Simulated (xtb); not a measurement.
## Run report: C₂H₇NOSi (charge +1), molecular dynamics (part 1 of 2)

System: C₂H₇NOSi, charge +1, multiplicity 2.
Method: GFN1-xTB (xtb 6.7.1).

The dynamics carries a metadynamics bias. The geometry comes from this level: RDKit embedding + MMFF94.

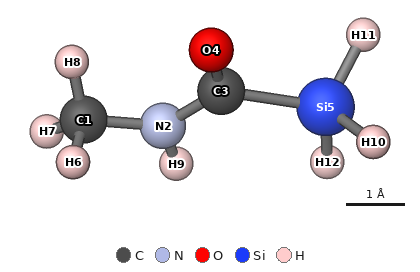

Figure 1. The starting structure (ball-and-stick view, seen at a tilt; atoms are numbered from 1 in the order of the input). Bond lengths as drawn: C–H 1.09 Å, C–N 1.38 to 1.44 Å, C–O 1.22 Å, C–Si 1.91 Å, H–N 1.01 Å and H–Si 1.49 Å.

## Input
```python
from pathlib import Path
import subprocess as sp
from rdkit import Chem
from rdkit.Chem import AllChem

smiles = "CNC(=O)[SiH3]"
m = Chem.AddHs(Chem.MolFromSmiles(smiles))
params = AllChem.ETKDGv3()
params.randomSeed = 240
AllChem.EmbedMolecule(m, params)
AllChem.MMFFOptimizeMolecule(m)
Path("mol.xyz").write_text(Chem.MolToXYZBlock(m))

cmd = ["xtb", "mol.xyz", "--gfn", "1", "--metadyn", "100", "-I", "detailed.inp", "--chrg", "1", "-u", "1"]
with open("xtb.out", "w") as log:
    sp.run(cmd, stdout=log, stderr=sp.DEVNULL)
print(open("xtb.out").read())
```

## File detailed.inp
```
$md
   temp=350
   time=0.2
   step=1
   dump=10
   hmass=1
   shake=0
   sccacc=1
$metadyn
   kpush=0.12
   alp=1.0
$scc
   temp=1
   guess=gasteiger
   broydamp=0.2
$wall
   potential=logfermi
   sphere: 10.3, all
$end
```

## File mol.xyz
```
12

C     -2.072324   -0.149052   -0.316733
N     -0.661679   -0.445898   -0.330788
C      0.281162    0.564163   -0.291450
O      0.018411    1.760487   -0.307943
Si     2.132144    0.105551   -0.193349
H     -2.379733    0.028326    0.717140
H     -2.612354   -1.008613   -0.720283
H     -2.282676    0.739900   -0.917282
H     -0.368606   -1.408096   -0.207870
H      2.798391    0.672631    1.012748
H      2.887183    0.519230   -1.409465
H      2.260081   -1.378628   -0.093142
```

Machine: 1 thread of Arm Neoverse V2, 24 GiB of memory available, shared host.

Launched with:
```bash
python run_xtb.py
```

## Log
```
* xtb version 6.7.1
   ID    Z sym.   atoms
    1    6 C      1, 3
    2    7 N      2
    3    8 O      4
    4   14 Si     5
    5    1 H      6-12
spherical wallpotential with radius    5.4505258 Å

           -------------------------------------------------
          |                Calculation Setup                |
           -------------------------------------------------

          program call               : xtb mol.xyz --gfn 1 --metadyn 100 -I detailed.inp --chrg 1 -u 1
          coordinate file            : mol.xyz
          omp threads                :                     1

using D3 CN
 sum q :  0.1000000D+01
 point charge moment (au)
     X       Y       Z
   0.1258  -0.0062  -0.5080  total (Debye):    1.330

           -------------------------------------------------
          |                 G F N 1 - x T B                 |
           -------------------------------------------------

      * Hamiltonian:
        H0-scaling (s, p, d)           1.850000    2.250000    2.000000
        zeta-weighting                 0.000000
      * Dispersion:
        s8                             2.400000
        a1                             0.630000
        a2                             5.000000
        s9                             0.000000
      * Repulsion:
        kExp                           1.500000
        rExp                           1.000000
      * Coulomb:
        alpha                          2.000000
        third order                    atomic
        anisotropic                    false
      * Halogen bond correction:
        rad-scale                      1.300000
        damping                        0.440000

          ...................................................
          :                      SETUP                      :
          :.................................................:
          :  # basis functions                  40          :
          :  # atomic orbitals                  39          :
          :  # shells                           25          :
          :  # electrons                        29          :
          :  # halogen bonds                     0          :
          :  max. iterations                   250          :
          :  Hamiltonian                  GFN1-xTB          :
          :  restarted?                      false          :
          :  GBSA solvation                  false          :
          :  PC potential                    false          :
          :  electronic temp.            1.0000000     K    :
          :  accuracy                    1.0000000          :
          :  -> integral cutoff          0.2500000E+02      :
          :  -> integral neglect         0.1000000E-07      :
          :  -> SCF convergence          0.1000000E-05 Eh   :
          :  -> wf. convergence          0.2000000E-04 e    :
          :  Broyden damping             0.2000000          :
          :  net charge                          1          :
          :  unpaired electrons                  1          :
          ...................................................

 iter      E             dE          RMSdq      gap      omega  full diag
   1    -17.1444589 -0.171445E+02  0.766E+00    2.37       0.0  T
   2    -17.3557693 -0.211310E+00  0.524E+00    3.46       1.0  T
   3    -17.3706319 -0.148625E-01  0.298E+00    3.35       1.0  T
   4    -17.3726318 -0.199996E-02  0.127E+00    3.40       1.0  T
   5    -17.3755733 -0.294150E-02  0.274E-01    3.46       1.0  T
   6    -17.3758836 -0.310239E-03  0.646E-02    3.44       1.0  T
   7    -17.3759108 -0.272119E-04  0.308E-02    3.44       1.0  T
   8    -17.3759137 -0.292186E-05  0.913E-03    3.44       3.2  T
   9    -17.3759144 -0.707821E-06  0.232E-03    3.44      12.5  T
  10    -17.3759145 -0.502578E-07  0.822E-04    3.44      35.1  T
  11    -17.3759145 -0.440087E-08  0.341E-04    3.44      84.7  T
  12    -17.3759145 -0.764455E-09  0.950E-05    3.44     303.8  T
  13    -17.3759145 -0.944986E-10  0.173E-05    3.44    1669.3  T

   *** convergence criteria satisfied after 13 iterations ***

         #    Occupation            Energy/Eh            Energy/eV
      -------------------------------------------------------------
         1        2.0000           -1.0221538             -27.8142
       ...           ...                  ...                  ...
         9        2.0000           -0.7569300             -20.5971
        10        2.0000           -0.7406560             -20.1543
        11        2.0000           -0.7050269             -19.1848
        12        2.0000           -0.6614392             -17.9987
        13        2.0000           -0.6601616             -17.9639
        14        2.0000           -0.6557113             -17.8428
        15        1.0000           -0.6411230             -17.4458 (HOMO)
        16                         -0.5146930             -14.0055 (LUMO)
        17                         -0.4125361             -11.2257
        18                         -0.3922174             -10.6728
        19                         -0.3804755             -10.3533
        20                         -0.3394591              -9.2372
       ...                                ...                  ...
        39                          1.0463132              28.4716
      -------------------------------------------------------------
                  HL-Gap            0.1264300 Eh            3.4403 eV
             Fermi-level                  NaN Eh               NaN eV

 SCC (total)                   0 d,  0 h,  0 min,  0.008 sec
 SCC setup                      ...        0 min,  0.000 sec (  0.783%)
 Dispersion                     ...        0 min,  0.000 sec (  0.537%)
 classical contributions        ...        0 min,  0.000 sec (  0.088%)
 integral evaluation            ...        0 min,  0.002 sec ( 20.481%)
 iterations                     ...        0 min,  0.003 sec ( 39.756%)
 molecular gradient             ...        0 min,  0.003 sec ( 36.648%)
 printout                       ...        0 min,  0.000 sec (  1.590%)

         :::::::::::::::::::::::::::::::::::::::::::::::::::::
         ::                     SUMMARY                     ::
         :::::::::::::::::::::::::::::::::::::::::::::::::::::
         :: total energy             -17.217373376904 Eh    ::
         :: gradient norm              0.118917831533 Eh/a0 ::
         :: HOMO-LUMO gap              3.440336568135 eV    ::
         ::.................................................::
         :: SCC energy               -17.375914478476 Eh    ::
         :: -> electrostatic           0.142918627626 Eh    ::
         :: repulsion energy           0.162384354739 Eh    ::
         :: dispersion energy         -0.003843253167 Eh    ::
         :: halogen bond corr.         0.000000000000 Eh    ::
         :: add. restraining           0.000000000000 Eh    ::
         :: total charge               1.000000000000 e     ::
         :::::::::::::::::::::::::::::::::::::::::::::::::::::

           -------------------------------------------------
          |                Property Printout                |
           -------------------------------------------------

    * Orbital Energies and Occupations

         #    Occupation            Energy/Eh            Energy/eV
      -------------------------------------------------------------
         1        2.0000           -1.0221538             -27.8142
       ...           ...                  ...                  ...
         3        2.0000           -0.8839179             -24.0526
         4        2.0000           -0.8576298             -23.3373
         5        2.0000           -0.8401781             -22.8624
         6        2.0000           -0.8141793             -22.1549
         7        2.0000           -0.8104761             -22.0542
         8        2.0000           -0.7679911             -20.8981
         9        2.0000           -0.7569300             -20.5971
        10        2.0000           -0.7406560             -20.1543
        11        2.0000           -0.7050269             -19.1848
        12        2.0000           -0.6614392             -17.9987
        13        2.0000           -0.6601616             -17.9639
        14        2.0000           -0.6557113             -17.8428
        15        1.0000           -0.6411230             -17.4458 (HOMO)
        16                         -0.5146930             -14.0055 (LUMO)
        17                         -0.4125361             -11.2257
        18                         -0.3922174             -10.6728
        19                         -0.3804755             -10.3533
        20                         -0.3394591              -9.2372
        21                         -0.3130840              -8.5194
        22                         -0.2726540              -7.4193
        23                         -0.2702933              -7.3551
        24                         -0.2482887              -6.7563
        25                         -0.2428081              -6.6071
        26                         -0.2415443              -6.5728
       ...                                ...                  ...
        39                          1.0463132              28.4716
      -------------------------------------------------------------
                  HL-Gap            0.1264300 Eh            3.4403 eV
             Fermi-level                  NaN Eh               NaN eV

  Mulliken/CM5 charges         n(s)   n(p)   n(d)
     1      0.07178 -0.01530   0.996  2.932  0.000
     2     -0.24155 -0.59566   1.448  3.793  0.000
     3      0.47461  0.60208   1.036  2.489  0.000
     4     -0.33489 -0.37337   1.735  4.600  0.000
     5      0.48698  0.21918   1.397  1.564  0.552
     6      0.08812  0.15030   0.912  0.000  0.000
     7      0.09183  0.15309   0.908  0.000  0.000
     8      0.09598  0.16001   0.904  0.000  0.000
     9      0.26890  0.46175   0.731  0.000  0.000
    10      0.01296  0.09286   0.987  0.000  0.000
    11      0.01732  0.09717   0.983  0.000  0.000
    12     -0.03204  0.04789   1.032  0.000  0.000

Wiberg/Mayer (AO) data.
largest (>0.10) Wiberg bond orders for each atom

 ---------------------------------------------------------------------------
     #   Z sym  total        # sym  WBO       # sym  WBO       # sym  WBO
 ---------------------------------------------------------------------------
     1   6      3.889 --     8      0.976     6      0.968     7      0.962
                             2      0.899
     2   7      3.420 --     3      1.329     1      0.899     9      0.892
                             4      0.205
     3   6      3.789 --     4      1.749     2      1.329     5      0.598
     4   8      2.215 --     3      1.749     2      0.205     5      0.172
     5  14      3.567 --    12      0.905    10      0.890    11      0.882
                             3      0.598     4      0.172
     6   1      0.993 --     1      0.968
     7   1      0.992 --     1      0.962
     8   1      0.992 --     1      0.976
     9   1      0.934 --     2      0.892
    10   1      0.991 --     5      0.890
    11   1      0.991 --     5      0.882
    12   1      0.990 --     5      0.905
 ---------------------------------------------------------------------------

Topologies differ in total number of bonds
Writing topology from bond orders to xtbtopo.mol

 dipole moment from electron density (au)
     X       Y       Z
   0.4817  -1.0616  -0.4389  total (Debye):    3.166

           -------------------------------------------------
          | TOTAL ENERGY              -17.217373376904 Eh   |
          | GRADIENT NORM               0.118917831533 Eh/α |
          | HOMO-LUMO GAP               3.440336568135 eV   |
           -------------------------------------------------
           -------------------------------------------------
          |                  Meta Dynamics                  |
           -------------------------------------------------
 trajectories on xtb.trj or xtb.trj.<n>

 MD time /ps        :    0.20
 dt /fs             :    1.00
 SCC accuracy       :    1.00
 temperature /K     :  350.00
 max steps          :   200
 block length (av.) :  5000
 dumpstep(trj) /fs  :   10.00    10
 dumpstep(coords)/fs: 1000.00  1000
 H atoms mass (amu) :     1
 # deg. of freedom  :    36
 SHAKE off
 Berendsen THERMOSTAT on
 --- metadynamics parameter ---
 kpush  :    0.120
 alpha  :    1.000
 update :     100
         time (ps)    <Epot>      Ekin   <T>   T     Etot
      0    0.00      0.00000   0.0549    0.    0.   -17.16071
 average properties
 Epot               :  -17.132524068490877
 Epot (accurate SCC):  -17.218869925846708
 Ekin               :   7.9750237973015600E-002
 Etot               :  -17.052773830517861
 T                  :   1399.0642839278016
 normal exit of md()

------------------------------------------------------------------------
------------------------------------------------------------------------
 total:
 *  cpu-time:     0 d,  0 h,  0 min,  1.212 sec
 * ratio c/w:     1.000 speedup
 SCF:
 *  cpu-time:     0 d,  0 h,  0 min,  0.008 sec
 * ratio c/w:     1.000 speedup
 MD:
 *  cpu-time:     0 d,  0 h,  0 min,  1.200 sec
 * ratio c/w:     1.000 speedup
```
